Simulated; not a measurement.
## Geometry relaxation of C$_{3}$H$_{9}$Ge

The run: geometry relaxation of C$_{3}$H$_{9}$Ge, multiplicity 2. Method and program: PBE0/def2-SVP, UKS.

Figures and captions count atoms from 1; the log counts them from 0 in places.

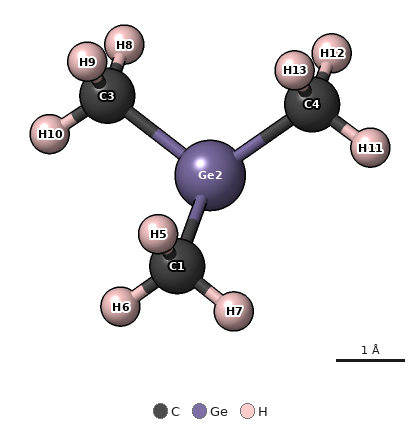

**Figure 1.** The structure as given in the input (ball-and-stick view, seen at a tilt; atoms are numbered from 1 in the order of the input). Sticks mark near contacts. Bond lengths as drawn: C–Ge 1.96 Å and C–H 1.09 Å.

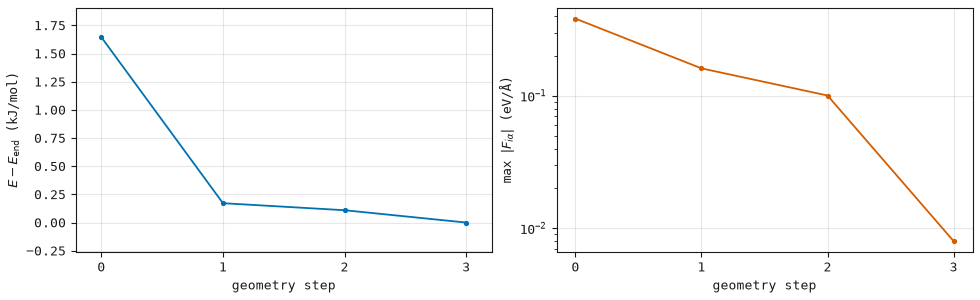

**Figure 2.** Progress of the relaxation, step by step (the first geometry is step 0 here and step 1 in the log).

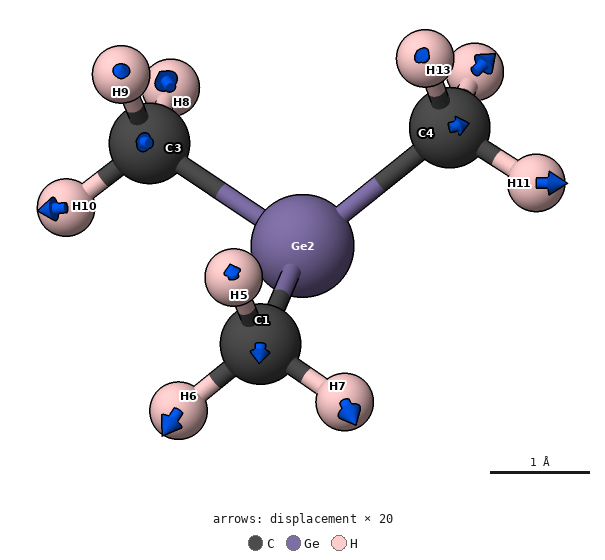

**Figure 3.** The starting structure with the displacements as blue arrows, magnified 20 times (ball-and-stick view, seen at a tilt). The two geometries are laid on each other by the best rigid fit. The energy falls by 1.65 kJ/mol in 3 geometry steps. The largest force component goes from 0.38 to 0.008 eV/Å. The largest moves after the best rigid fit, 0.017 Å, are those of H6, H7, H8, H10, H11 and H12. Largest moves by element: H 0.017 Å, C 0.011 Å. Ge stays in place. Among the contacts that change: C1–H5 1.092 → 1.103 Å, C1–Ge2 1.959 → 1.968 Å. (Atoms are counted from 1 in the order of the input.)

These pictures come from the run below.

### Input file
```yaml
crystal:
  periodic: [false, false, false]
  atoms:
    - {symbol: C, position_ang: [-0.367480, 0.718160, -1.784830]}
    - {symbol: Ge, position_ang: [-0.000050, 0.000060, 0.000040]}
    - {symbol: C, position_ang: [1.899890, 0.229070, 0.417460]}
    - {symbol: C, position_ang: [-1.079730, 0.957890, 1.324170]}
    - {symbol: H, position_ang: [-0.121990, 1.781080, -1.830470]}
    - {symbol: H, position_ang: [0.225690, 0.197440, -2.539250]}
    - {symbol: H, position_ang: [-1.422960, 0.599720, -2.037950]}
    - {symbol: H, position_ang: [2.126410, -0.165000, 1.410210]}
    - {symbol: H, position_ang: [2.173880, 1.285800, 0.398230]}
    - {symbol: H, position_ang: [2.520450, -0.298470, -0.309700]}
    - {symbol: H, position_ang: [-2.144060, 0.843090, 1.109260]}
    - {symbol: H, position_ang: [-0.889920, 0.572200, 2.327840]}
    - {symbol: H, position_ang: [-0.842310, 2.023590, 1.316720]}
basis:
  gaussian: {orbitals: def2-SVP}
magnetization: {spin_polarized: true, initial_magnetization: 1}
hamiltonian: {xc: pbe0}
relax: {}
```

Run as:
```bash
dft run in.yaml --threads 1 --pin off --max-ram 3480MiB --events-out events.jsonl --progress --plain --runs-dir runs
```

### Output
```
The last accepted step is kept in runs//last_step.txt (removed where the run ends without a failure and the disk answers)
Functional definition: PBE0
  name "PBE0"
  parameter a = 0.25
  parameter kappa = 0.804
  parameter beta = 0.06672455060314922
  exchange = (1 - a)*pbe_x(kappa = kappa, mu = beta*pi^2/3) + a*exact_x
  correlation = pbe_c(beta = beta)
1316 factors; integrals over basis functions are off by at most 3.6e-4 eV
mean field evaluation 1: about -59743.8637 eV, gradient 4.8e1 eV
mean field evaluation 2: about -59740.7087 eV, gradient 5.3e1 eV
mean field evaluation 4: about -59754.9136 eV, gradient 1.3e0 eV
mean field evaluation 8: about -59754.9276 eV, gradient 1.3e-2 eV
mean field evaluation 16: about -59754.9276 eV, gradient 5.2e-5 eV
mean field -59754.92764040 eV, -2195.9530874401 hartree, gradient 5.2e-5 eV, S^2 0.751363; 0 other end points of the search recorded, 0 dependent functions left out
the calculation of the forces begins
reference -59754.92766930 eV, -2195.9530885022 hartree; 30, 29 occupied and 89, 90 virtual orbitals, 1316 factors
relax step   1: F+E_penalty+E_count = -59754.92764040 eV  Δ(F+E_penalty+E_count) = +0.000e0 eV  max|allowed force component| = 3.828e-1 eV/Å  Δτ_max = 0.0000 Å  (27 SCF iters, accepted)
these checks for a lower state are left out or cut short: starts, cluster_reference, orbital_swaps, neighbouring_geometries, increment
1316 factors; integrals over basis functions are off by at most 3.7e-4 eV
mean field -59754.94291396 eV, -2195.9536487329 hartree, gradient 4.1e-5 eV, S^2 0.751374; 0 other end points of the search recorded, 0 dependent functions left out
the calculation of the forces begins
reference -59754.94294291 eV, -2195.9536497969 hartree; 30, 29 occupied and 89, 90 virtual orbitals, 1316 factors
relax step   2: F+E_penalty+E_count = -59754.94291396 eV  Δ(F+E_penalty+E_count) = -1.527e-2 eV  max|allowed force component| = 1.612e-1 eV/Å  Δτ_max = 0.0178 Å  (28 SCF iters, accepted)
these checks for a lower state are left out or cut short: starts, cluster_reference, orbital_swaps, neighbouring_geometries, increment
1316 factors; integrals over basis functions are off by at most 3.7e-4 eV
mean field -59754.94356078 eV, -2195.9536725030 hartree, gradient 4.2e-5 eV, S^2 0.751352; 0 other end points of the search recorded, 0 dependent functions left out
the calculation of the forces begins
reference -59754.94358972 eV, -2195.9536735668 hartree; 30, 29 occupied and 89, 90 virtual orbitals, 1316 factors
relax step   3: F+E_penalty+E_count = -59754.94356078 eV  Δ(F+E_penalty+E_count) = -6.468e-4 eV  max|allowed force component| = 1.005e-1 eV/Å  Δτ_max = 0.0292 Å  (28 SCF iters, accepted)
these checks for a lower state are left out or cut short: starts, cluster_reference, orbital_swaps, neighbouring_geometries, increment
1316 factors; integrals over basis functions are off by at most 3.8e-4 eV
mean field -59754.94469559 eV, -2195.9537142068 hartree, gradient 4.2e-5 eV, S^2 0.751366; 0 other end points of the search recorded, 0 dependent functions left out
the calculation of the forces begins
reference -59754.94472452 eV, -2195.9537152697 hartree; 30, 29 occupied and 89, 90 virtual orbitals, 1316 factors
relax step   4: F+E_penalty+E_count = -59754.94469559 eV  Δ(F+E_penalty+E_count) = -1.135e-3 eV  max|allowed force component| = 7.998e-3 eV/Å  Δτ_max = 0.0153 Å  (28 SCF iters, accepted)
1316 factors; integrals over basis functions are off by at most 3.8e-4 eV
mean field evaluation 32: about -59754.9357 eV, gradient 5.9e-2 eV
mean field -59754.94469559 eV, -2195.9537142068 hartree, gradient 4.2e-5 eV, S^2 0.751366; 1 other end points of the search recorded, 0 dependent functions left out
the calculation of the forces begins
reference -59754.94472452 eV, -2195.9537152697 hartree; 30, 29 occupied and 89, 90 virtual orbitals, 1316 factors
Total energy: -59754.94472452 eV, -2195.9537152697 hartree
Atom 0 at    -0.371272     0.715298    -1.795015 Å, force    -0.000945     0.002278    -0.004929 eV/Å
Atom 1 at     0.000004     0.000244     0.000008 Å, force    -0.001074    -0.004613     0.000058 eV/Å
Atom 2 at     1.909178     0.223441     0.420101 Å, force     0.005272     0.000925     0.001218 eV/Å
Atom 3 at    -1.087600     0.956428     1.331950 Å, force    -0.002890     0.002935     0.003619 eV/Å
Atom 4 at    -0.119061     1.788879    -1.828196 Å, force    -0.002558    -0.007265    -0.002635 eV/Å
Atom 5 at     0.227951     0.193708    -2.555504 Å, force    -0.001524     0.003942    -0.001645 eV/Å
Atom 6 at    -1.434893     0.599990    -2.049727 Å, force     0.001879     0.003127    -0.002713 eV/Å
Atom 7 at     2.138064    -0.170248     1.421143 Å, force     0.003333     0.002814    -0.001346 eV/Å
Atom 8 at     2.173106     1.294483     0.397770 Å, force     0.001014    -0.007998     0.000876 eV/Å
Atom 9 at     2.535510    -0.304357    -0.313792 Å, force     0.002456     0.003084     0.002187 eV/Å
Atom 10 at    -2.159844     0.844365     1.114693 Å, force     0.000671     0.003519     0.002761 eV/Å
Atom 11 at    -0.894702     0.571265     2.343831 Å, force    -0.001931     0.004090     0.000257 eV/Å
Atom 12 at    -0.838621     2.031133     1.314469 Å, force    -0.003702    -0.006838     0.002293 eV/Å
Dipole moment:     0.029985     0.126153    -0.002849 e Å
```

### Trajectory as extended XYZ (Å, eV, eV/Å), 4 frames, from step=1 to step=4
```
13
Properties=species:S:1:pos:R:3:forces:R:3 step=1 energy=-59754.92764
C    -0.3675    0.7182   -1.7848   -0.0310  -0.2094   0.0662
Ge   -0.0001    0.0001    0.0000    0.0067   0.0274  -0.0009
C     1.8999    0.2291    0.4175   -0.1101  -0.1930  -0.0098
C    -1.0797    0.9579    1.3242   -0.0064  -0.2178  -0.0421
H    -0.1220    1.7811   -1.8305    0.1011   0.3704   0.0355
H     0.2257    0.1974   -2.5393    0.1504  -0.1327  -0.1988
H    -1.4230    0.5997   -2.0379   -0.2721  -0.0295  -0.0706
H     2.1264   -0.1650    1.4102    0.0638  -0.1016   0.2556
H     2.1739    1.2858    0.3982    0.0454   0.3828  -0.0193
H     2.5204   -0.2985   -0.3097    0.1644  -0.1358  -0.1850
H    -2.1441    0.8431    1.1093   -0.2762  -0.0279  -0.0509
H    -0.8899    0.5722    2.3278    0.0449  -0.0973   0.2615
H    -0.8423    2.0236    1.3167    0.1191   0.3644  -0.0415
13
Properties=species:S:1:pos:R:3:forces:R:3 step=2 energy=-59754.94291
C    -0.3720    0.7154   -1.7976    0.0089  -0.0079   0.0349
Ge    0.0034    0.0145   -0.0003   -0.0384  -0.1612   0.0039
C     1.9117    0.2229    0.4207   -0.0358   0.0015  -0.0085
C    -1.0894    0.9569    1.3339    0.0225  -0.0127  -0.0263
H    -0.1219    1.7861   -1.8346    0.0179   0.1031  -0.0240
H     0.2254    0.1936   -2.5566    0.0425  -0.0330  -0.0313
H    -1.4336    0.5987   -2.0521   -0.0618  -0.0076   0.0006
H     2.1401   -0.1715    1.4196   -0.0019  -0.0204   0.0587
H     2.1788    1.2898    0.3993    0.0457   0.0972   0.0030
H     2.5365   -0.3056   -0.3112    0.0232  -0.0288  -0.0500
H    -2.1597    0.8436    1.1174   -0.0556  -0.0095  -0.0260
H    -0.8976    0.5711    2.3437    0.0237  -0.0267   0.0510
H    -0.8439    2.0292    1.3195    0.0092   0.1060   0.0141
13
Properties=species:S:1:pos:R:3:forces:R:3 step=3 energy=-59754.94356
C    -0.3720    0.7136   -1.7958    0.0061  -0.0812   0.0850
Ge   -0.0034   -0.0139    0.0003    0.0147   0.0619  -0.0012
C     1.9096    0.2215    0.4204   -0.1005  -0.0583  -0.0187
C    -1.0886    0.9548    1.3326    0.0393  -0.0925  -0.0612
H    -0.1161    1.7839   -1.8140    0.0165   0.0814  -0.0110
H     0.2276    0.1996   -2.5598    0.0179  -0.0174  -0.0168
H    -1.4344    0.6055   -2.0543   -0.0295  -0.0059  -0.0024
H     2.1437   -0.1657    1.4216    0.0011  -0.0125   0.0273
H     2.1583    1.2933    0.3943    0.0283   0.0789   0.0004
H     2.5409   -0.3000   -0.3123    0.0126  -0.0162  -0.0220
H    -2.1612    0.8505    1.1181   -0.0278  -0.0064  -0.0097
H    -0.8967    0.5776    2.3466    0.0082  -0.0142   0.0253
H    -0.8299    2.0242    1.3040    0.0129   0.0826   0.0051
13
Properties=species:S:1:pos:R:3:forces:R:3 step=4 energy=-59754.94470
C    -0.3713    0.7153   -1.7950   -0.0009   0.0023  -0.0049
Ge    0.0000    0.0002    0.0000   -0.0011  -0.0046   0.0001
C     1.9092    0.2234    0.4201    0.0053   0.0009   0.0012
C    -1.0876    0.9564    1.3319   -0.0029   0.0029   0.0036
H    -0.1191    1.7889   -1.8282   -0.0026  -0.0073  -0.0026
H     0.2280    0.1937   -2.5555   -0.0015   0.0039  -0.0016
H    -1.4349    0.6000   -2.0497    0.0019   0.0031  -0.0027
H     2.1381   -0.1702    1.4211    0.0033   0.0028  -0.0013
H     2.1731    1.2945    0.3978    0.0010  -0.0080   0.0009
H     2.5355   -0.3044   -0.3138    0.0025   0.0031   0.0022
H    -2.1598    0.8444    1.1147    0.0007   0.0035   0.0028
H    -0.8947    0.5713    2.3438   -0.0019   0.0041   0.0003
H    -0.8386    2.0311    1.3145   -0.0037  -0.0068   0.0023
```

### Key numbers

| quantity | value |
| --- | --- |
| outcome | converged |
| total energy | −2195.953715 hartree |
| basis functions | 119 |
| largest force | 0.008 eV/Å |
| ⟨S²⟩ | 0.751 |
| SCF solution under orbital rotations | stable |
| dipole moment | 0.62 D |
| hardware | 1 thread of AMD EPYC (Zen 5), 32 GiB of memory available, shared host |
| wall time | 16 s |
| peak memory | 0.42 GiB |
